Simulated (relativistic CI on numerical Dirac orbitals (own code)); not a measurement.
```
atom Ag  Z=47  charge=3  electrons=44
nucleus A=107  rms_radius_fm=4.5454
hamiltonian dirac-coulomb  breit=on  qed=on  c_scale=1
orbitals kli  potential=per-configuration
slater_scale 1
correlation none
mixing on
configurations
  [Kr] 4d8
  [He] 2s2 2p5 3s2 3p6 3d10 4s2 4p6 4d9
end
absorption L2,3 T=80 lorentz=0.96 gauss=0.5
crystal_field Oh 10Dq=21000
```

Multiplet model: relativistic Dirac–Coulomb–Breit theory, one configuration a step, Slater integrals scaled by 1, 80 K, Voigt broadening (Lorentzian 0.96 eV, Gaussian 0.5 eV full widths), computed with a radial Dirac CI code. Dichroism is for the ground state at zero temperature, magnetised by an exchange field of 10 meV on Sz.

The L₂,₃ X-ray absorption spectrum that results, with the strongest transitions as sticks:

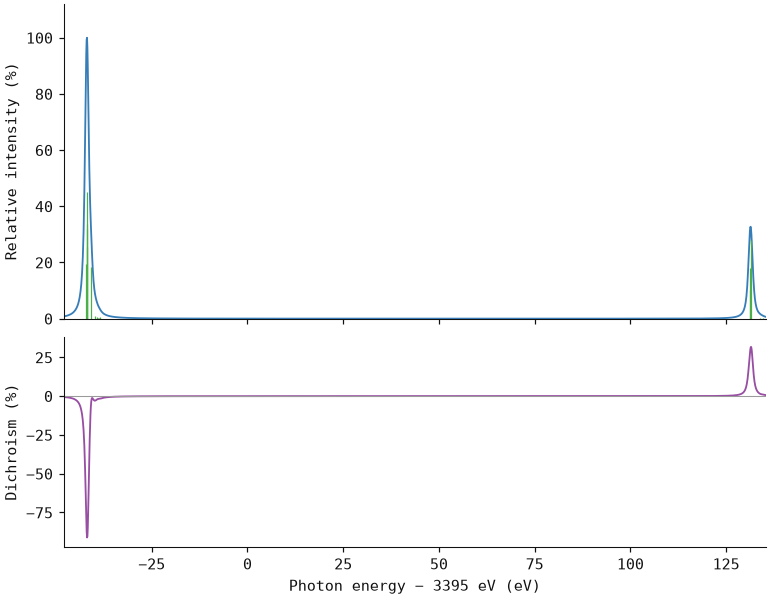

The main maxima lie at 3353.1 eV (100) and 3526.4 eV (33), heights in % of the largest; the centroid is at 3395.4 eV. The lower edge holds 0.76 of the intensity (branching ratio, edges parted at 3441 eV), and the core spin-orbit splitting of the orbitals is 178 eV. The ground state has S = 1.00. The circular dichroism (Δm = −1 less Δm = +1) is largest at 3353.1 eV, −91 % of the isotropic maximum; its integrals over the lower and upper edge are −0.174 and 0.078 of the sum over the three polarisations. The magnetised ground state has ⟨Lz⟩ = −0.35 and ⟨Sz⟩ = −0.99.

Limits of the model: free-ion energies, so absolute edge positions are off by a few eV from solids.
